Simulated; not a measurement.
**Run report: MgF₂, molecular dynamics (part 1 of 4)**

The run: molecular dynamics of MgF₂, SMILES [F][Mg][F]. Method and program: RKS PBE0/6-31G*.

It belongs to a series of runs on one base structure; here: dynamics from the start.

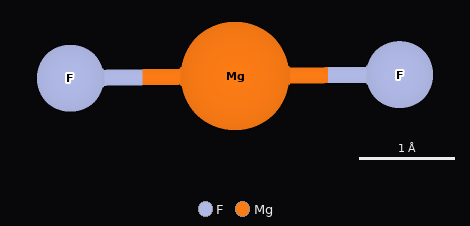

Fig. 1: The starting structure (ball-and-stick view, seen at a tilt). Sticks mark near contacts. Bond lengths as drawn: F–Mg 1.73 Å.

Input file
```yaml
crystal:
  periodic: [false, false, false]
  atoms:
    - { symbol: F, position_ang: [-1.405795, 0.728441, -0.697137] }
    - { symbol: Mg, position_ang: [-0.003033, -0.018803, -0.002653] }
    - { symbol: F, position_ang: [1.397927, -0.774438, 0.68649] }
basis:
  gaussian: { orbitals: "6-31G*" }
hamiltonian:
  xc: pbe0
md:
  timestep: 2.0
  n_steps: 500
  ensemble: nve
  temperature: 300.0
  initial_velocities: maxwell_boltzmann
  seed: 534307
scf:
  lower_state_search: "off"
```

Launched with:
```bash
dft run input.yaml --threads 1 --pin off --max-ram 2048MiB --backend cpu --events-out ev --progress --plain --runs-dir out
```

What the program printed
```
Engine: dft, aarch64-unknown-linux-gnu
Functional definition: PBE0
  parameter a = 0.25
  parameter kappa = 0.804
  parameter beta = 0.06672455060314922
  exchange = (1 - a)*pbe_x(kappa = kappa, mu = beta*pi^2/3) + a*exact_x
  correlation = pbe_c(beta = beta)
these checks for a lower state are left out or cut short: stability, starts, cluster_reference, orbital_swaps, neighbouring_geometries, increment
430 factors; integrals over basis functions are off by at most 3.0e-4 eV
mean field evaluation 1: about -10868.0569 eV, gradient 5.5e1 eV
mean field evaluation 2: about -10854.7215 eV, gradient 1.1e2 eV
mean field evaluation 4: about -10872.9445 eV, gradient 4.7e-1 eV
mean field evaluation 8: about -10872.9516 eV, gradient 6.0e-3 eV
mean field -10872.95157945 eV, -399.5736005934 hartree, gradient 4.7e-6 eV, S^2 0.000000; 0 other end points of the search recorded, 0 dependent functions left out
the calculation of the forces begins
reference -10872.95161767 eV, -399.5736019982 hartree; 15, 15 occupied and 34, 34 virtual orbitals, 430 factors
md step     0: t =     0.00 fs  T =   300.0 K  F+E_penalty+E_count = -10872.95157945 eV  E_kin = 0.038778 eV  conserved = -10872.91280145 eV  (12 SCF iters)
these checks for a lower state are left out or cut short: stability, starts, cluster_reference, orbital_swaps, neighbouring_geometries, increment
430 factors; integrals over basis functions are off by at most 3.0e-4 eV
mean field evaluation 16: about -10872.9434 eV, gradient 1.1e-3 eV
mean field -10872.95015684 eV, -399.5735483135 hartree, gradient 8.8e-7 eV, S^2 0.000000; 0 other end points of the search recorded, 0 dependent functions left out
the calculation of the forces begins
reference -10872.95019507 eV, -399.5735497185 hartree; 15, 15 occupied and 34, 34 virtual orbitals, 430 factors
md step     1: t =     2.00 fs  T =   289.2 K  F+E_penalty+E_count = -10872.95015684 eV  E_kin = 0.037377 eV  conserved = -10872.91278005 eV  (19 SCF iters)
[... from here on the SCF iterations and repeated set-up lines of each step are left out, up to the last step ...]
md step     2: t =     4.00 fs  T =   260.6 K  F+E_penalty+E_count = -10872.94639317 eV  E_kin = 0.033689 eV  conserved = -10872.91270457 eV  (19 SCF iters)
md step     3: t =     6.00 fs  T =   223.5 K  F+E_penalty+E_count = -10872.94149036 eV  E_kin = 0.028888 eV  conserved = -10872.91260223 eV  (19 SCF iters)
md step     4: t =     8.00 fs  T =   189.8 K  F+E_penalty+E_count = -10872.93704633 eV  E_kin = 0.024529 eV  conserved = -10872.91251737 eV  (19 SCF iters)
md step     5: t =    10.00 fs  T =   169.3 K  F+E_penalty+E_count = -10872.93437304 eV  E_kin = 0.021885 eV  conserved = -10872.91248843 eV  (14 SCF iters)
md step     6: t =    12.00 fs  T =   165.5 K  F+E_penalty+E_count = -10872.93391829 eV  E_kin = 0.021394 eV  conserved = -10872.91252417 eV  (14 SCF iters)
md step     7: t =    14.00 fs  T =   174.4 K  F+E_penalty+E_count = -10872.93513649 eV  E_kin = 0.022538 eV  conserved = -10872.91259802 eV  (18 SCF iters)
md step     8: t =    16.00 fs  T =   187.4 K  F+E_penalty+E_count = -10872.93689058 eV  E_kin = 0.024224 eV  conserved = -10872.91266629 eV  (19 SCF iters)
md step     9: t =    18.00 fs  T =   196.7 K  F+E_penalty+E_count = -10872.93811867 eV  E_kin = 0.025423 eV  conserved = -10872.91269538 eV  (19 SCF iters)
md step    10: t =    20.00 fs  T =   198.6 K  F+E_penalty+E_count = -10872.93834644 eV  E_kin = 0.025665 eV  conserved = -10872.91268132 eV  (19 SCF iters)
md step    11: t =    22.00 fs  T =   194.3 K  F+E_penalty+E_count = -10872.93776115 eV  E_kin = 0.025115 eV  conserved = -10872.91264587 eV  (19 SCF iters)
md step    12: t =    24.00 fs  T =   187.7 K  F+E_penalty+E_count = -10872.93688551 eV  E_kin = 0.024266 eV  conserved = -10872.91261917 eV  (19 SCF iters)
md step    13: t =    26.00 fs  T =   181.8 K  F+E_penalty+E_count = -10872.93612215 eV  E_kin = 0.023503 eV  conserved = -10872.91261935 eV  (19 SCF iters)
md step    14: t =    28.00 fs  T =   176.6 K  F+E_penalty+E_count = -10872.93547048 eV  E_kin = 0.022826 eV  conserved = -10872.91264409 eV  (19 SCF iters)
md step    15: t =    30.00 fs  T =   169.2 K  F+E_penalty+E_count = -10872.93455070 eV  E_kin = 0.021875 eV  conserved = -10872.91267614 eV  (19 SCF iters)
md step    16: t =    32.00 fs  T =   156.0 K  F+E_penalty+E_count = -10872.93286342 eV  E_kin = 0.020169 eV  conserved = -10872.91269459 eV  (19 SCF iters)
md step    17: t =    34.00 fs  T =   134.8 K  F+E_penalty+E_count = -10872.93010768 eV  E_kin = 0.017421 eV  conserved = -10872.91268659 eV  (19 SCF iters)
md step    18: t =    36.00 fs  T =   106.3 K  F+E_penalty+E_count = -10872.92638938 eV  E_kin = 0.013738 eV  conserved = -10872.91265102 eV  (19 SCF iters)
md step    19: t =    38.00 fs  T =    74.7 K  F+E_penalty+E_count = -10872.92224897 eV  E_kin = 0.009652 eV  conserved = -10872.91259704 eV  (14 SCF iters)
md step    20: t =    40.00 fs  T =    46.3 K  F+E_penalty+E_count = -10872.91852151 eV  E_kin = 0.005981 eV  conserved = -10872.91254059 eV  (13 SCF iters)
md step    21: t =    42.00 fs  T =    27.8 K  F+E_penalty+E_count = -10872.91608916 eV  E_kin = 0.003590 eV  conserved = -10872.91249886 eV  (13 SCF iters)
md step    22: t =    44.00 fs  T =    24.1 K  F+E_penalty+E_count = -10872.91560518 eV  E_kin = 0.003119 eV  conserved = -10872.91248637 eV  (13 SCF iters)
md step    23: t =    46.00 fs  T =    36.8 K  F+E_penalty+E_count = -10872.91726194 eV  E_kin = 0.004751 eV  conserved = -10872.91251081 eV  (13 SCF iters)
md step    24: t =    48.00 fs  T =    62.7 K  F+E_penalty+E_count = -10872.92067046 eV  E_kin = 0.008101 eV  conserved = -10872.91256996 eV  (14 SCF iters)
md step    25: t =    50.00 fs  T =    94.8 K  F+E_penalty+E_count = -10872.92490163 eV  E_kin = 0.012251 eV  conserved = -10872.91265038 eV  (14 SCF iters)
md step    26: t =    52.00 fs  T =   123.6 K  F+E_penalty+E_count = -10872.92870716 eV  E_kin = 0.015978 eV  conserved = -10872.91272867 eV  (15 SCF iters)
md step    27: t =    54.00 fs  T =   140.1 K  F+E_penalty+E_count = -10872.93088990 eV  E_kin = 0.018112 eV  conserved = -10872.91277798 eV  (19 SCF iters)
md step    28: t =    56.00 fs  T =   138.8 K  F+E_penalty+E_count = -10872.93072430 eV  E_kin = 0.017947 eV  conserved = -10872.91277717 eV  (19 SCF iters)
md step    29: t =    58.00 fs  T =   120.3 K  F+E_penalty+E_count = -10872.92827431 eV  E_kin = 0.015552 eV  conserved = -10872.91272193 eV  (19 SCF iters)
md step    30: t =    60.00 fs  T =    91.4 K  F+E_penalty+E_count = -10872.92444099 eV  E_kin = 0.011809 eV  conserved = -10872.91263222 eV  (15 SCF iters)
md step    31: t =    62.00 fs  T =    62.7 K  F+E_penalty+E_count = -10872.92064493 eV  E_kin = 0.008099 eV  conserved = -10872.91254606 eV  (14 SCF iters)
md step    32: t =    64.00 fs  T =    44.3 K  F+E_penalty+E_count = -10872.91823318 eV  E_kin = 0.005731 eV  conserved = -10872.91250226 eV  (13 SCF iters)
md step    33: t =    66.00 fs  T =    41.6 K  F+E_penalty+E_count = -10872.91788994 eV  E_kin = 0.005373 eV  conserved = -10872.91251738 eV  (13 SCF iters)
md step    34: t =    68.00 fs  T =    52.8 K  F+E_penalty+E_count = -10872.91939313 eV  E_kin = 0.006819 eV  conserved = -10872.91257423 eV  (14 SCF iters)
md step    35: t =    70.00 fs  T =    71.5 K  F+E_penalty+E_count = -10872.92187593 eV  E_kin = 0.009242 eV  conserved = -10872.91263410 eV  (14 SCF iters)
md step    36: t =    72.00 fs  T =    90.9 K  F+E_penalty+E_count = -10872.92441749 eV  E_kin = 0.011755 eV  conserved = -10872.91266203 eV  (14 SCF iters)
md step    37: t =    74.00 fs  T =   107.7 K  F+E_penalty+E_count = -10872.92657047 eV  E_kin = 0.013921 eV  conserved = -10872.91264989 eV  (19 SCF iters)
md step    38: t =    76.00 fs  T =   122.8 K  F+E_penalty+E_count = -10872.92849080 eV  E_kin = 0.015872 eV  conserved = -10872.91261852 eV  (14 SCF iters)
md step    39: t =    78.00 fs  T =   139.5 K  F+E_penalty+E_count = -10872.93063376 eV  E_kin = 0.018035 eV  conserved = -10872.91259919 eV  (14 SCF iters)
md step    40: t =    80.00 fs  T =   159.9 K  F+E_penalty+E_count = -10872.93327761 eV  E_kin = 0.020665 eV  conserved = -10872.91261233 eV  (14 SCF iters)
md step    41: t =    82.00 fs  T =   182.2 K  F+E_penalty+E_count = -10872.93621024 eV  E_kin = 0.023555 eV  conserved = -10872.91265492 eV  (13 SCF iters)
md step    42: t =    84.00 fs  T =   201.6 K  F+E_penalty+E_count = -10872.93876590 eV  E_kin = 0.026060 eV  conserved = -10872.91270549 eV  (19 SCF iters)
md step    43: t =    86.00 fs  T =   212.1 K  F+E_penalty+E_count = -10872.94014943 eV  E_kin = 0.027412 eV  conserved = -10872.91273782 eV  (19 SCF iters)
md step    44: t =    88.00 fs  T =   209.7 K  F+E_penalty+E_count = -10872.93983581 eV  E_kin = 0.027100 eV  conserved = -10872.91273542 eV  (19 SCF iters)
md step    45: t =    90.00 fs  T =   194.5 K  F+E_penalty+E_count = -10872.93783465 eV  E_kin = 0.025138 eV  conserved = -10872.91269680 eV  (19 SCF iters)
md step    46: t =    92.00 fs  T =   170.9 K  F+E_penalty+E_count = -10872.93472621 eV  E_kin = 0.022093 eV  conserved = -10872.91263328 eV  (19 SCF iters)
md step    47: t =    94.00 fs  T =   146.4 K  F+E_penalty+E_count = -10872.93148990 eV  E_kin = 0.018926 eV  conserved = -10872.91256400 eV  (14 SCF iters)
md step    48: t =    96.00 fs  T =   129.2 K  F+E_penalty+E_count = -10872.92920772 eV  E_kin = 0.016699 eV  conserved = -10872.91250888 eV  (14 SCF iters)
md step    49: t =    98.00 fs  T =   125.8 K  F+E_penalty+E_count = -10872.92874504 eV  E_kin = 0.016261 eV  conserved = -10872.91248391 eV  (13 SCF iters)
md step    50: t =   100.00 fs  T =   139.2 K  F+E_penalty+E_count = -10872.93049318 eV  E_kin = 0.017996 eV  conserved = -10872.91249722 eV  (14 SCF iters)
md step    51: t =   102.00 fs  T =   167.8 K  F+E_penalty+E_count = -10872.93423899 eV  E_kin = 0.021692 eV  conserved = -10872.91254691 eV  (14 SCF iters)
md step    52: t =   104.00 fs  T =   205.6 K  F+E_penalty+E_count = -10872.93919748 eV  E_kin = 0.026577 eV  conserved = -10872.91262075 eV  (19 SCF iters)
md step    53: t =   106.00 fs  T =   243.8 K  F+E_penalty+E_count = -10872.94421020 eV  E_kin = 0.031512 eV  conserved = -10872.91269846 eV  (19 SCF iters)
md step    54: t =   108.00 fs  T =   273.2 K  F+E_penalty+E_count = -10872.94807149 eV  E_kin = 0.035315 eV  conserved = -10872.91275604 eV  (19 SCF iters)
md step    55: t =   110.00 fs  T =   287.2 K  F+E_penalty+E_count = -10872.94990297 eV  E_kin = 0.037129 eV  conserved = -10872.91277397 eV  (19 SCF iters)
md step    56: t =   112.00 fs  T =   284.0 K  F+E_penalty+E_count = -10872.94945414 eV  E_kin = 0.036709 eV  conserved = -10872.91274511 eV  (19 SCF iters)
md step    57: t =   114.00 fs  T =   267.0 K  F+E_penalty+E_count = -10872.94719945 eV  E_kin = 0.034518 eV  conserved = -10872.91268105 eV  (19 SCF iters)
md step    58: t =   116.00 fs  T =   244.0 K  F+E_penalty+E_count = -10872.94414510 eV  E_kin = 0.031534 eV  conserved = -10872.91261079 eV  (18 SCF iters)
md step    59: t =   118.00 fs  T =   222.9 K  F+E_penalty+E_count = -10872.94138126 eV  E_kin = 0.028814 eV  conserved = -10872.91256707 eV  (19 SCF iters)
md step    60: t =   120.00 fs  T =   209.0 K  F+E_penalty+E_count = -10872.93958183 eV  E_kin = 0.027014 eV  conserved = -10872.91256822 eV  (19 SCF iters)
md step    61: t =   122.00 fs  T =   202.1 K  F+E_penalty+E_count = -10872.93873358 eV  E_kin = 0.026128 eV  conserved = -10872.91260527 eV  (19 SCF iters)
md step    62: t =   124.00 fs  T =   198.3 K  F+E_penalty+E_count = -10872.93827988 eV  E_kin = 0.025634 eV  conserved = -10872.91264630 eV  (19 SCF iters)
md step    63: t =   126.00 fs  T =   193.0 K  F+E_penalty+E_count = -10872.93760217 eV  E_kin = 0.024943 eV  conserved = -10872.91265892 eV  (19 SCF iters)
md step    64: t =   128.00 fs  T =   184.7 K  F+E_penalty+E_count = -10872.93651229 eV  E_kin = 0.023880 eV  conserved = -10872.91263228 eV  (19 SCF iters)
md step    65: t =   130.00 fs  T =   176.6 K  F+E_penalty+E_count = -10872.93541235 eV  E_kin = 0.022826 eV  conserved = -10872.91258601 eV  (18 SCF iters)
md step    66: t =   132.00 fs  T =   173.7 K  F+E_penalty+E_count = -10872.93500224 eV  E_kin = 0.022447 eV  conserved = -10872.91255525 eV  (19 SCF iters)
md step    67: t =   134.00 fs  T =   179.3 K  F+E_penalty+E_count = -10872.93574510 eV  E_kin = 0.023178 eV  conserved = -10872.91256695 eV  (14 SCF iters)
md step    68: t =   136.00 fs  T =   192.1 K  F+E_penalty+E_count = -10872.93745839 eV  E_kin = 0.024837 eV  conserved = -10872.91262131 eV  (19 SCF iters)
md step    69: t =   138.00 fs  T =   205.9 K  F+E_penalty+E_count = -10872.93930166 eV  E_kin = 0.026608 eV  conserved = -10872.91269339 eV  (19 SCF iters)
md step    70: t =   140.00 fs  T =   212.0 K  F+E_penalty+E_count = -10872.94014960 eV  E_kin = 0.027400 eV  conserved = -10872.91274953 eV  (19 SCF iters)
md step    71: t =   142.00 fs  T =   203.8 K  F+E_penalty+E_count = -10872.93911070 eV  E_kin = 0.026346 eV  conserved = -10872.91276463 eV  (19 SCF iters)
md step    72: t =   144.00 fs  T =   179.4 K  F+E_penalty+E_count = -10872.93591752 eV  E_kin = 0.023184 eV  conserved = -10872.91273303 eV  (19 SCF iters)
md step    73: t =   146.00 fs  T =   142.1 K  F+E_penalty+E_count = -10872.93103076 eV  E_kin = 0.018364 eV  conserved = -10872.91266657 eV  (19 SCF iters)
md step    74: t =   148.00 fs  T =    99.6 K  F+E_penalty+E_count = -10872.92546728 eV  E_kin = 0.012880 eV  conserved = -10872.91258707 eV  (14 SCF iters)
md step    75: t =   150.00 fs  T =    61.4 K  F+E_penalty+E_count = -10872.92046088 eV  E_kin = 0.007942 eV  conserved = -10872.91251843 eV  (13 SCF iters)
md step    76: t =   152.00 fs  T =    35.7 K  F+E_penalty+E_count = -10872.91708772 eV  E_kin = 0.004609 eV  conserved = -10872.91247901 eV  (13 SCF iters)
md step    77: t =   154.00 fs  T =    27.0 K  F+E_penalty+E_count = -10872.91596965 eV  E_kin = 0.003492 eV  conserved = -10872.91247813 eV  (13 SCF iters)
md step    78: t =   156.00 fs  T =    35.6 K  F+E_penalty+E_count = -10872.91712224 eV  E_kin = 0.004608 eV  conserved = -10872.91251458 eV  (13 SCF iters)
md step    79: t =   158.00 fs  T =    57.2 K  F+E_penalty+E_count = -10872.91997342 eV  E_kin = 0.007396 eV  conserved = -10872.91257737 eV  (14 SCF iters)
md step    80: t =   160.00 fs  T =    84.3 K  F+E_penalty+E_count = -10872.92354051 eV  E_kin = 0.010892 eV  conserved = -10872.91264854 eV  (14 SCF iters)
md step    81: t =   162.00 fs  T =   108.4 K  F+E_penalty+E_count = -10872.92672014 eV  E_kin = 0.014013 eV  conserved = -10872.91270694 eV  (15 SCF iters)
md step    82: t =   164.00 fs  T =   122.9 K  F+E_penalty+E_count = -10872.92862090 eV  E_kin = 0.015886 eV  conserved = -10872.91273477 eV  (19 SCF iters)
md step    83: t =   166.00 fs  T =   124.7 K  F+E_penalty+E_count = -10872.92884053 eV  E_kin = 0.016117 eV  conserved = -10872.91272371 eV  (19 SCF iters)
md step    84: t =   168.00 fs  T =   115.3 K  F+E_penalty+E_count = -10872.92758500 eV  E_kin = 0.014905 eV  conserved = -10872.91268023 eV  (19 SCF iters)
md step    85: t =   170.00 fs  T =   100.0 K  F+E_penalty+E_count = -10872.92555369 eV  E_kin = 0.012927 eV  conserved = -10872.91262626 eV  (14 SCF iters)
md step    86: t =   172.00 fs  T =    85.2 K  F+E_penalty+E_count = -10872.92359914 eV  E_kin = 0.011010 eV  conserved = -10872.91258901 eV  (14 SCF iters)
md step    87: t =   174.00 fs  T =    75.2 K  F+E_penalty+E_count = -10872.92230759 eV  E_kin = 0.009721 eV  conserved = -10872.91258654 eV  (14 SCF iters)
md step    88: t =   176.00 fs  T =    70.5 K  F+E_penalty+E_count = -10872.92173187 eV  E_kin = 0.009118 eV  conserved = -10872.91261431 eV  (14 SCF iters)
md step    89: t =   178.00 fs  T =    68.2 K  F+E_penalty+E_count = -10872.92146777 eV  E_kin = 0.008822 eV  conserved = -10872.91264593 eV  (14 SCF iters)
md step    90: t =   180.00 fs  T =    65.0 K  F+E_penalty+E_count = -10872.92105650 eV  E_kin = 0.008406 eV  conserved = -10872.91265059 eV  (14 SCF iters)
md step    91: t =   182.00 fs  T =    60.6 K  F+E_penalty+E_count = -10872.92045038 eV  E_kin = 0.007835 eV  conserved = -10872.91261535 eV  (14 SCF iters)
md step    92: t =   184.00 fs  T =    59.1 K  F+E_penalty+E_count = -10872.92019846 eV  E_kin = 0.007640 eV  conserved = -10872.91255799 eV  (13 SCF iters)
md step    93: t =   186.00 fs  T =    67.0 K  F+E_penalty+E_count = -10872.92117422 eV  E_kin = 0.008657 eV  conserved = -10872.91251711 eV  (13 SCF iters)
md step    94: t =   188.00 fs  T =    88.7 K  F+E_penalty+E_count = -10872.92399552 eV  E_kin = 0.011470 eV  conserved = -10872.91252525 eV  (13 SCF iters)
md step    95: t =   190.00 fs  T =   123.3 K  F+E_penalty+E_count = -10872.92852535 eV  E_kin = 0.015937 eV  conserved = -10872.91258787 eV  (13 SCF iters)
md step    96: t =   192.00 fs  T =   163.3 K  F+E_penalty+E_count = -10872.93378747 eV  E_kin = 0.021109 eV  conserved = -10872.91267896 eV  (14 SCF iters)
md step    97: t =   194.00 fs  T =   198.0 K  F+E_penalty+E_count = -10872.93835434 eV  E_kin = 0.025596 eV  conserved = -10872.91275832 eV  (19 SCF iters)
md step    98: t =   196.00 fs  T =   217.9 K  F+E_penalty+E_count = -10872.94096154 eV  E_kin = 0.028167 eV  conserved = -10872.91279411 eV  (19 SCF iters)
md step    99: t =   198.00 fs  T =   218.4 K  F+E_penalty+E_count = -10872.94101095 eV  E_kin = 0.028236 eV  conserved = -10872.91277510 eV  (19 SCF iters)
md step   100: t =   200.00 fs  T =   201.5 K  F+E_penalty+E_count = -10872.93875340 eV  E_kin = 0.026041 eV  conserved = -10872.91271264 eV  (19 SCF iters)
md step   101: t =   202.00 fs  T =   174.1 K  F+E_penalty+E_count = -10872.93513103 eV  E_kin = 0.022501 eV  conserved = -10872.91263051 eV  (19 SCF iters)
md step   102: t =   204.00 fs  T =   145.9 K  F+E_penalty+E_count = -10872.93141147 eV  E_kin = 0.018856 eV  conserved = -10872.91255513 eV  (14 SCF iters)
md step   103: t =   206.00 fs  T =   125.9 K  F+E_penalty+E_count = -10872.92877514 eV  E_kin = 0.016269 eV  conserved = -10872.91250649 eV  (14 SCF iters)
md step   104: t =   208.00 fs  T =   119.9 K  F+E_penalty+E_count = -10872.92799188 eV  E_kin = 0.015497 eV  conserved = -10872.91249441 eV  (14 SCF iters)
md step   105: t =   210.00 fs  T =   129.5 K  F+E_penalty+E_count = -10872.92925864 eV  E_kin = 0.016741 eV  conserved = -10872.91251770 eV  (14 SCF iters)
md step   106: t =   212.00 fs  T =   152.0 K  F+E_penalty+E_count = -10872.93221357 eV  E_kin = 0.019647 eV  conserved = -10872.91256616 eV  (14 SCF iters)
md step   107: t =   214.00 fs  T =   181.6 K  F+E_penalty+E_count = -10872.93609731 eV  E_kin = 0.023473 eV  conserved = -10872.91262399 eV  (19 SCF iters)
md step   108: t =   216.00 fs  T =   211.4 K  F+E_penalty+E_count = -10872.94000561 eV  E_kin = 0.027332 eV  conserved = -10872.91267409 eV  (19 SCF iters)
md step   109: t =   218.00 fs  T =   235.7 K  F+E_penalty+E_count = -10872.94316352 eV  E_kin = 0.030462 eV  conserved = -10872.91270202 eV  (19 SCF iters)
md step   110: t =   220.00 fs  T =   251.0 K  F+E_penalty+E_count = -10872.94514741 eV  E_kin = 0.032446 eV  conserved = -10872.91270153 eV  (19 SCF iters)
md step   111: t =   222.00 fs  T =   257.6 K  F+E_penalty+E_count = -10872.94597812 eV  E_kin = 0.033301 eV  conserved = -10872.91267741 eV  (19 SCF iters)
md step   112: t =   224.00 fs  T =   258.3 K  F+E_penalty+E_count = -10872.94603667 eV  E_kin = 0.033391 eV  conserved = -10872.91264544 eV  (18 SCF iters)
md step   113: t =   226.00 fs  T =   256.7 K  F+E_penalty+E_count = -10872.94581256 eV  E_kin = 0.033186 eV  conserved = -10872.91262685 eV  (19 SCF iters)
md step   114: t =   228.00 fs  T =   254.9 K  F+E_penalty+E_count = -10872.94558518 eV  E_kin = 0.032950 eV  conserved = -10872.91263526 eV  (14 SCF iters)
md step   115: t =   230.00 fs  T =   251.9 K  F+E_penalty+E_count = -10872.94522198 eV  E_kin = 0.032555 eV  conserved = -10872.91266669 eV  (19 SCF iters)
md step   116: t =   232.00 fs  T =   244.1 K  F+E_penalty+E_count = -10872.94425063 eV  E_kin = 0.031553 eV  conserved = -10872.91269770 eV  (19 SCF iters)
md step   117: t =   234.00 fs  T =   228.4 K  F+E_penalty+E_count = -10872.94222001 eV  E_kin = 0.029522 eV  conserved = -10872.91269814 eV  (19 SCF iters)
md step   118: t =   236.00 fs  T =   205.0 K  F+E_penalty+E_count = -10872.93915342 eV  E_kin = 0.026501 eV  conserved = -10872.91265264 eV  (19 SCF iters)
md step   119: t =   238.00 fs  T =   179.5 K  F+E_penalty+E_count = -10872.93577510 eV  E_kin = 0.023200 eV  conserved = -10872.91257487 eV  (19 SCF iters)
md step   120: t =   240.00 fs  T =   160.8 K  F+E_penalty+E_count = -10872.93329026 eV  E_kin = 0.020785 eV  conserved = -10872.91250490 eV  (19 SCF iters)
md step   121: t =   242.00 fs  T =   157.0 K  F+E_penalty+E_count = -10872.93277665 eV  E_kin = 0.020292 eV  conserved = -10872.91248452 eV  (14 SCF iters)
md step   122: t =   244.00 fs  T =   170.3 K  F+E_penalty+E_count = -10872.93454526 eV  E_kin = 0.022014 eV  conserved = -10872.91253119 eV  (14 SCF iters)
md step   123: t =   246.00 fs  T =   195.4 K  F+E_penalty+E_count = -10872.93787662 eV  E_kin = 0.025251 eV  conserved = -10872.91262556 eV  (19 SCF iters)
```

Cost: the PBE0/6-31G* dynamics run behind this (3 atoms in its input) needed 9.7 min (wall time) on one thread of Arm Neoverse N1, with a peak memory of 0.092 GiB. The host was shared, so the time is rough. The program was a development build.
